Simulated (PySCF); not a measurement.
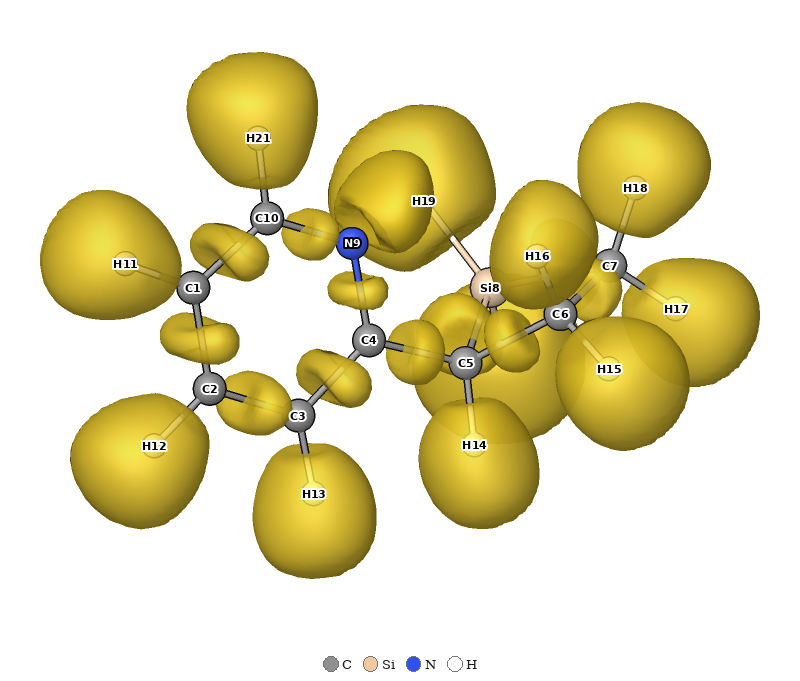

*C8H11NSi. Isosurface of the ELF at 0.8 (yellow), seen at a tilt. Only the valence region is drawn (cores and ρ < 0.01 e/Å³ removed).*

Geometry: GFN2-xTB.

Level of theory: PBE0/pcSseg-1, SCF density, gas phase, non-relativistic (PySCF 2.14.0).

The calculation's input:

```
{"job": {"kind": "nmr", "xc": "PBE0", "basis": "pcSseg-1"}, "charge": 0, "multiplicity": 1}
C      3.150967     0.397455     0.382769
C      2.844517    -0.952828     0.299800
C      1.527018    -1.329718     0.119650
C      0.545462    -0.342706     0.017635
C     -0.884445    -0.666598    -0.173743
C     -1.591873     0.146512    -1.282677
C     -2.849810     0.623469    -0.531587
Si    -2.094664     0.080137     1.133696
N      0.847655     0.951016     0.112666
C      2.106573     1.303141     0.288852
H      4.167081     0.734485     0.516792
H      3.623614    -1.699114     0.370652
H      1.254421    -2.372849     0.051386
H     -1.005733    -1.740462    -0.321611
H     -1.806981    -0.444738    -2.172980
H     -0.966521     0.990775    -1.566747
H     -3.736306     0.063799    -0.825450
H     -3.071345     1.678094    -0.673973
H     -1.512767     1.126825     1.964329
H     -2.839760    -0.899261     1.930207
H      2.283978     2.369506     0.359864
```

Launched as:

```sh
OMP_NUM_THREADS=1 python probes_run.py task.json out
```

### Identify the bonds, lone pairs and shells in this picture.

The surface consists of seven regions between bonded C–C atoms (shared pairs), two regions between bonded C–N atoms (shared pairs), two regions between bonded C–Si atoms (shared pairs), eleven regions around hydrogen nuclei and one lobe on N, pointing away from the bonds (lone pairs). Profiles from the grid: C–N (1.32 Å): the ELF peaks at about 0.90 between the atoms, as expected for localised, covalent bonding. C–C (1.38 Å): the ELF peaks at about 0.95 between the atoms; a covalent bond.

Timing: the PBE0/pcSseg-1 NMR shielding run behind this (21 atoms in its input) took 1.9 min of wall time on one thread of Arm Neoverse N1, with a peak memory of 1 GiB. The host was shared with other jobs, which can slow a run.
